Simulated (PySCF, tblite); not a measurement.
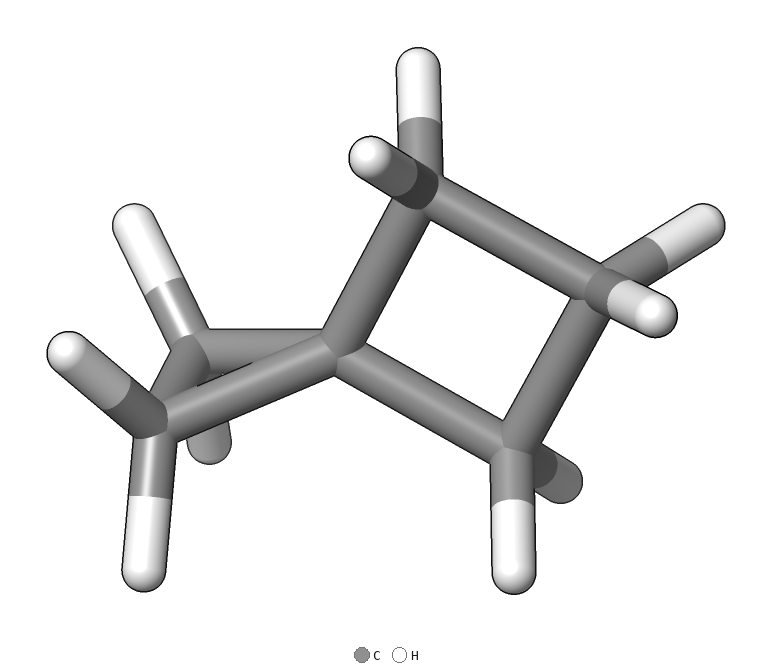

Every bond is drawn as one stick, whatever its order.

The geometry was computed by an optimisation with GFN2-xTB. A GFN2-xTB frequency run at this geometry shows a minimum.

**Count the atoms of each element.**

C₆H₁₀, 16 atoms: 6 carbon and 10 hydrogen.

**Write the SMILES.**

C1CC2(C1)CC2

**What is the point group of this geometry?**

C2v.

**How many bonds of each kind are drawn?**

10 C–H, 7 C–C.

The parts below concern this one geometry. Atoms keep their numbers from picture to picture.

## Geometry

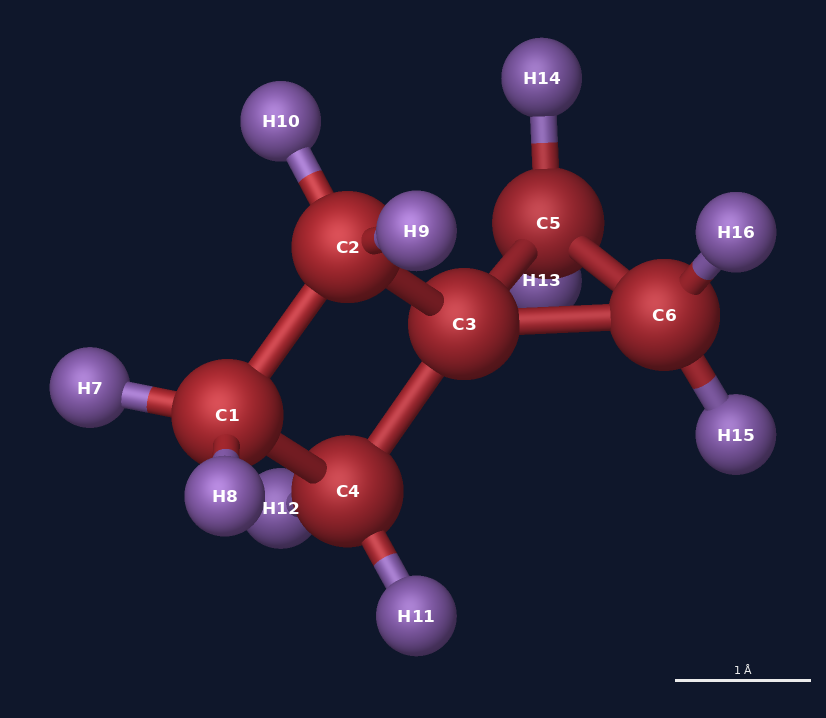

The atoms are numbered. A GFN2-xTB frequency run at this geometry shows a minimum.

Which atoms are bonded, and how long are the bonds? Leave out bonds to hydrogen.

| bond | length (Å) | order |
| --- | --- | --- |
| C1–C2 | 1.540 | single |
| C1–C4 | 1.540 | single |
| C2–C3 | 1.520 | single |
| C3–C4 | 1.520 | single |
| C3–C5 | 1.493 | single |
| C3–C6 | 1.493 | single |
| C5–C6 | 1.503 | single |

## Electronic properties

A GFN2-xTB frequency run at this geometry shows a minimum. Level of theory: PBE0/pcSseg-1, gas phase (PySCF 2.14.0).

**Give the HOMO energy (Kohn–Sham orbital) at this level.**

−7.56 eV.

**What is the LUMO energy (Kohn–Sham orbital)?**

1.70 eV.

**What is the dipole moment?**

0.17 D.

## NMR shielding

The questions are on isotropic NMR shieldings of the C atoms. A GFN2-xTB frequency run at this geometry shows a minimum. Method: GIAO PBE0/pcSseg-1 NMR shielding, non-relativistic, gas phase (PySCF 2.14.0).

**Which C atom is the most shielded (lowest chemical shift)?**

C1 (172.1 ppm).

**Which C atom is the least shielded (highest chemical shift)?**

C2, C4 (156.1 ppm).

**How wide is the range of C shifts?**

16.0 ppm.

Give the isotropic NMR shieldings of the C atoms atom by atom.

```csv
atom,σ (ppm)
C1,172.1
C2,156.1
C3,169.6
C4,156.1
C5,169.7
C6,169.8
```

## Charges

The questions are on Mulliken charges. A GFN2-xTB frequency run at this geometry shows a minimum. Properties computed with PBE0/pcSseg-1, gas phase (PySCF 2.14.0).

List the Mulliken charges.

```
atom  value (e)
  C1      −0.24
  C2      −0.09
  C3      −0.46
  C4      −0.09
  C5      −0.15
  C6      −0.15
  H7       0.12
  H8       0.12
  H9       0.11
 H10       0.11
 H11       0.11
 H12       0.11
 H13       0.12
 H14       0.12
 H15       0.12
 H16       0.12
```

## Ring current

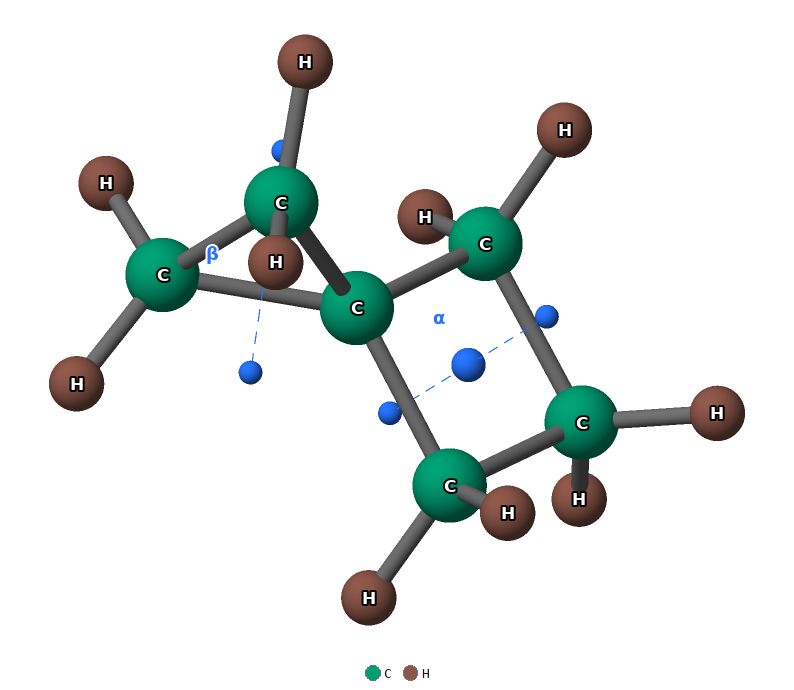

The small points mark where nucleus-independent chemical shifts (NICS) were computed: at the centre of each lettered ring and 1 Å above and below it. A GFN2-xTB frequency run at this geometry shows a minimum. Method: GIAO PBE0/pcSseg-1 NMR shielding, non-relativistic, gas phase (PySCF 2.14.0).

Give NICS(0), NICS(1) and the out-of-plane component NICS(1)zz for each ring (means of the two sides).

```
ring  members  NICS(0)  NICS(1)  NICS(1)zz
   α       C4      1.6      1.0        4.2
   β       C3    −44.1     −8.8      −20.9
```

Values in ppm.

Mulliken values depend strongly on the basis set and can even reverse the polarity of a bond.

Cost: one of the runs behind this, the PBE0/pcSseg-1 NMR shielding run (16 atoms in its input), took 18 s of wall time on one thread (processor not recorded).
